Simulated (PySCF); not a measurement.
**NMR shielding calculation, with input and output: C₆H₇B**

- system: C₆H₇B
- method: GIAO PBE0/pcSseg-1 NMR shielding, non-relativistic, gas phase (PySCF 2.14.0)

The geometry comes from this level: GFN2-xTB. It belongs to a series of runs on one base structure; here: PBE0/pcSseg-1; damp 0.1; aux def2-universal-jkfit. Figures and captions count atoms from 1; the log counts them from 0 in places.

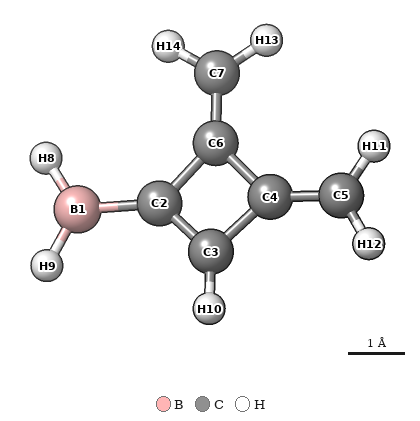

**Figure 1.** The structure (ball-and-stick view, seen at an oblique angle; atoms are numbered from 1 in the order of the input).

Input file
```
{"job": {"kind": "nmr", "xc": "PBE0", "basis": "pcSseg-1", "pop": true, "scf": {"damp": 0.1, "aux": "def2-universal-jkfit"}}, "charge": 0, "multiplicity": 1}
B      2.492493    -0.511563    -0.170005
C      0.965998    -0.449149    -0.126792
C     -0.040896    -1.358799    -0.338259
C     -1.103933    -0.390889    -0.079441
C     -2.429858    -0.406309    -0.061543
C     -0.033725     0.622296     0.155064
C      0.003448     1.903245     0.471084
H      3.129061     0.443082     0.056856
H      3.017450    -1.523953    -0.432905
H     -0.058191    -2.402039    -0.599114
H     -2.999858     0.478212     0.167432
H     -2.986753    -1.304080    -0.275153
H     -0.895384     2.476478     0.625444
H      0.939469     2.422996     0.585165
```

The first line tells a small driver script what to run in PySCF; the rest is the geometry in Å.

Run on 1 CPU thread, shared host.

Launched with:
```bash
OMP_NUM_THREADS=1 python <driver script> task.json out
```

What the program printed
```
damping 0.10 in the first 6 cycles
final grid: 116064 points
cycle   1  E = -257.1887902659  dE =  1.025e+00  |g| = 3.424e-01  |ddm| = 3.730e+00
cycle   2  E = -257.1912526153  dE = -2.462e-03  |g| = 3.483e-01  |ddm| = 7.451e-01
cycle   3  E = -257.1573535970  dE =  3.390e-02  |g| = 4.959e-01  |ddm| = 7.932e-01
cycle   4  E = -257.0310422213  dE =  1.263e-01  |g| = 8.365e-01  |ddm| = 1.205e+00
cycle   5  E = -256.7805260947  dE =  2.505e-01  |g| = 1.240e+00  |ddm| = 1.952e+00
cycle   6  E = -255.6800520275  dE =  1.100e+00  |g| = 2.351e+00  |ddm| = 3.431e+00
cycle   7  E = -243.1887402606  dE =  1.249e+01  |g| = 5.184e+00  |ddm| = 1.315e+01
cycle   8  E = -257.0069945182  dE = -1.382e+01  |g| = 8.419e-01  |ddm| = 1.280e+01
cycle   9  E = -257.1345695211  dE = -1.276e-01  |g| = 5.927e-01  |ddm| = 1.510e+00
cycle  10  E = -257.2109732229  dE = -7.640e-02  |g| = 2.218e-01  |ddm| = 6.773e-01
cycle  11  E = -257.2224447925  dE = -1.147e-02  |g| = 9.961e-02  |ddm| = 2.651e-01
cycle  12  E = -257.2251077752  dE = -2.663e-03  |g| = 2.301e-02  |ddm| = 9.726e-02
cycle  13  E = -257.2252360274  dE = -1.283e-04  |g| = 1.253e-02  |ddm| = 3.200e-02
cycle  14  E = -257.2252753174  dE = -3.929e-05  |g| = 2.051e-03  |ddm| = 1.006e-02
cycle  15  E = -257.2252762749  dE = -9.575e-07  |g| = 8.595e-04  |ddm| = 2.547e-03
cycle  16  E = -257.2252764691  dE = -1.941e-07  |g| = 1.502e-04  |ddm| = 8.578e-04
cycle  17  E = -257.2252764747  dE = -5.621e-09  |g| = 5.164e-05  |ddm| = 2.298e-04
cycle  18  E = -257.2252764754  dE = -6.726e-10  |g| = 2.371e-05  |ddm| = 8.307e-05
converged SCF energy = -257.2252764754

GIAO shielding tensors (ppm)
atom      isotropic    diamagn.    paramagn.     s11        s22        s33       span
  0 B       35.485     194.006    -158.521    -24.736     -5.736    136.928    161.663
  1 C       14.346     247.316    -232.970   -102.886     -5.501    151.426    254.311
  2 C        9.214     252.064    -242.849    -95.123    -15.405    138.171    233.295
  3 C       28.217     257.773    -229.557    -75.562     27.913    132.299    207.861
  4 C       73.304     255.900    -182.596    -17.844     64.422    173.334    191.179
  5 C       30.517     257.650    -227.133    -75.243     33.461    133.334    208.578
  6 C       85.470     256.901    -171.431     -4.556     84.299    176.668    181.225
  7 H       24.747      30.602      -5.854     19.257     27.182     27.803      8.546
  8 H       24.766      29.672      -4.907     19.161     27.422     27.714      8.553
  9 H       23.541      33.206      -9.666     20.421     24.540     25.662      5.241
 10 H       26.066      30.958      -4.892     24.479     24.861     28.858      4.379
 11 H       26.122      29.450      -3.328     24.458     25.058     28.849      4.391
 12 H       26.449      31.022      -4.573     24.987     25.070     29.289      4.303
 13 H       26.205      31.131      -4.926     24.612     25.134     28.869      4.257
```

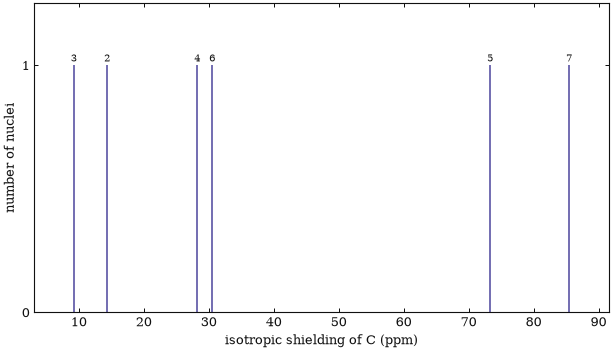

**Figure 2.** Isotropic shieldings of the carbon nuclei in this fixed geometry, labelled by atom number; shielding grows to the right, so chemical shift grows to the left. The least shielded is C3 (9.2 ppm), the most shielded C7 (85.5 ppm).

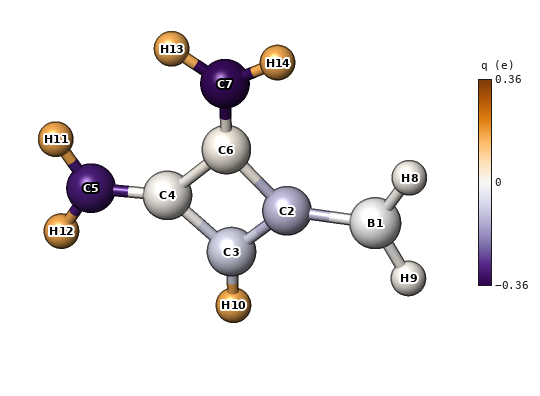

**Figure 3.** IAO charges, as the colour of each atom (ball-and-stick view, seen at a tilt; atoms are numbered from 1 in the order of the input). By element: B −0.01, C −0.34 to +0.02 and H +0.01 to +0.16 e.

Key numbers

- outcome: converged
- total energy: −257.225276 hartree
- HOMO: −7.04 eV
- LUMO: −2.63 eV
- dipole moment: 1.59 D
- isotropic shielding, B: 35.5 ppm
- isotropic shielding, C: 9.2 to 85.5 ppm
- isotropic shielding, H: 23.5 to 26.4 ppm
- wall time: 19 s
- peak memory: 0.72 GiB

Remarks

Settings chosen away from the usual ones: PBE0/pcSseg-1; damp 0.1; aux def2-universal-jkfit.

Hardware used: one thread of AMD EPYC 7B13. The machine was shared with other jobs.
